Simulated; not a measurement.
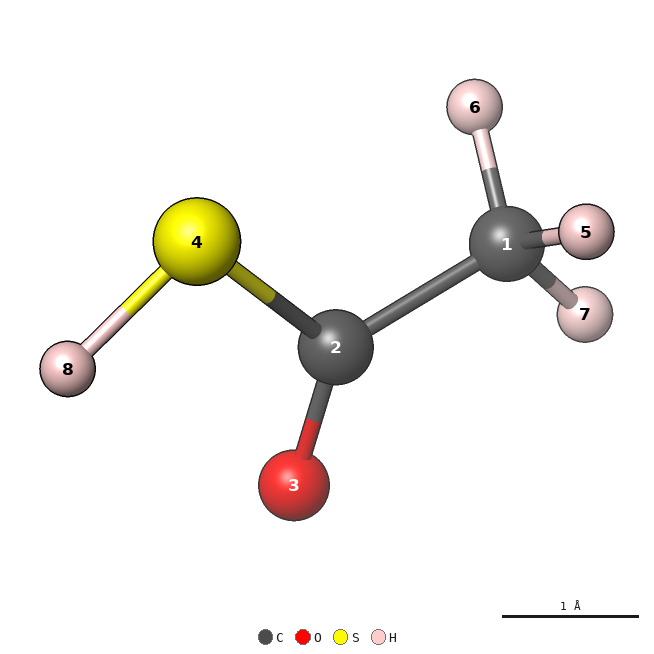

Orthographic view. Atoms fade into the background with distance from the viewer. The computed structure is the end point of a PBE0-D4/def2-TZVP optimisation. No frequency run is at hand to confirm it as a minimum.

Give the geometry as a Z-matrix, atoms in numerical order, with these reference atoms: 2 to 1; 3 to 2, 1; 4 to 2, 3, 1; 5 to 1, 2, 3; 6 to 1, 5, 2; 7 to 1, 6, 5; 8 to 4, 2, 3.

```
C  
C    1   1.502
O    2   1.197   1   124.6
S    2   1.792   3   122.7   1   180.0
H    1   1.092   2   110.0   3  -120.8
H    1   1.092   5   107.6   2   119.9
H    1   1.088   6   110.0   5  -119.8
H    4   1.342   2    94.0   3     0.0
```

A run of the PBE0-D4/def2-TZVP calculation behind this (8 atoms in its input) needed 26 s of wall time on 2 threads of Arm Neoverse V1. The host was shared with other jobs. The program was a development build.
